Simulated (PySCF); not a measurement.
## Run report: B₂SiH₅Br (charge +1), single-point calculation

System: B₂SiH₅Br, charge +1, multiplicity 2.
Method: NEVPT2/6-31G*, ROHF (PySCF 2.14.0).

The geometry is that of the parent species in another charge or spin state. The geometry comes from this level: GFN2-xTB.

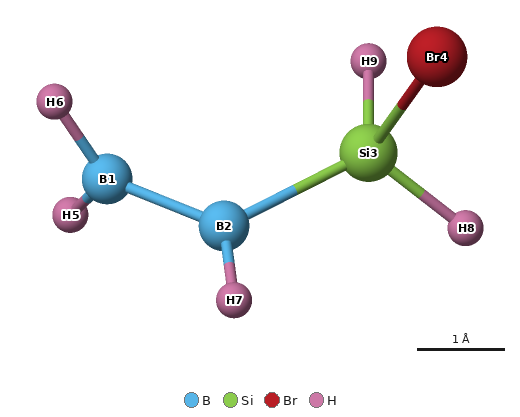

**Figure 1.** The input geometry (ball-and-stick view, seen at an oblique angle; atoms are numbered from 1 in the order of the input). Bond lengths as drawn: Br–Si 2.25 Å, B–B 1.60 Å, B–H 1.17 to 1.18 Å, B–Si 1.96 Å and H–Si 1.47 Å.

Results in brief:

| quantity | value |
| --- | --- |
| outcome | converged |
| total energy | −2913.412186 hartree |
| SCF energy | −2912.922705 hartree |
| correlation energy | −0.489481 hartree |
| basis functions | 88 |
| ⟨S²⟩ | 0.750 |
| hardware | 1 thread of Intel Xeon (Sapphire Rapids), 16 GiB of memory available, shared host |
| wall time | 19 s |
| peak memory | 0.38 GiB |

Remarks:

The record of the run, not the program, notes: dipole of an ion depends on the origin.

Input file (input.py):
```python
import numpy
from pyscf import gto, scf, mp, mcscf, mrpt

mol = gto.Mole()
mol.atom = '''
B     -0.312820     1.523660    -0.872530
B      0.327060     0.064470    -0.798740
Si     0.262580    -0.880600     0.917150
Br    -1.150610    -2.614050     0.664300
H      0.305380     2.490320    -0.615520
H     -1.446390     1.727010    -1.101190
H      0.834270    -0.530850    -1.674530
H      1.487310    -1.546500     1.376890
H     -0.306790    -0.233460     2.104180
'''
mol.spin = 1
mol.charge = 1
mol.verbose = 3
mol.basis = '6-31g*'
mol.max_memory = 1860
mol.build()

mf = scf.ROHF(mol)
mf.conv_tol = 1e-10
mf.kernel()
if not mf.converged:
    mf = mf.newton().run(mf.mo_coeff, mf.mo_occ)

pt = mp.MP2(scf.addons.convert_to_uhf(mf)).run()
noons, natorbs = mcscf.addons.make_natural_orbitals(pt)
print('natural occupations', numpy.round(noons[:40], 4))
cas = mcscf.CASSCF(mf, 4, 3)
cas.fix_spin_(ss=0.75)
cas.natorb = True
cas.kernel(natorbs)
e_pt2 = mrpt.NEVPT(cas).kernel()
energy = cas.e_tot + e_pt2
print('E = %.10f Eh' % energy)
```

Run as:
```bash
OMP_NUM_THREADS=1 python input.py
```

Log:
```
SCF not converged.
SCF energy = -2912.90536270404
converged SCF energy = -2912.92270530219
E(UMP2) = -2913.4119119925  E_corr = -0.489206690313441
E(SCS-UMP2) = -2913.39954974025  E_corr = -0.476844438064082
natural occupations [2.     2.     2.     2.     2.     2.     1.9999 1.9998 1.9998 1.9997
 1.9996 1.9996 1.9996 1.9996 1.9995 1.9994 1.9959 1.9959 1.9958 1.9958
 1.9958 1.9861 1.9822 1.9798 1.9775 1.977  1.9749 1.9709 1.9682 1.9652
 1.9585 0.9979 0.0236 0.0185 0.017  0.0163 0.0144 0.0137 0.0125 0.012 ]
CASSCF energy = -2912.93894354813
CASCI E = -2912.93894354813  E(CI) = -3.17884666180771  S^2 = 0.7500000
Sr    (-1)',   E = -0.00090155344406
Si    (+1)',   E = -0.00148224530510
Sijrs (0)  ,   E = -0.36787871063619
Sijr  (+1) ,   E = -0.02627801277993
Srsi  (-1) ,   E = -0.04128228455950
Srs   (-2) ,   E = -0.00530792428498
Sij   (+2) ,   E = -0.00124441778304
Sir   (0)' ,   E = -0.02886742416720
Nevpt2 Energy = -0.473242572960006
E = -2913.4121861211 Eh
```
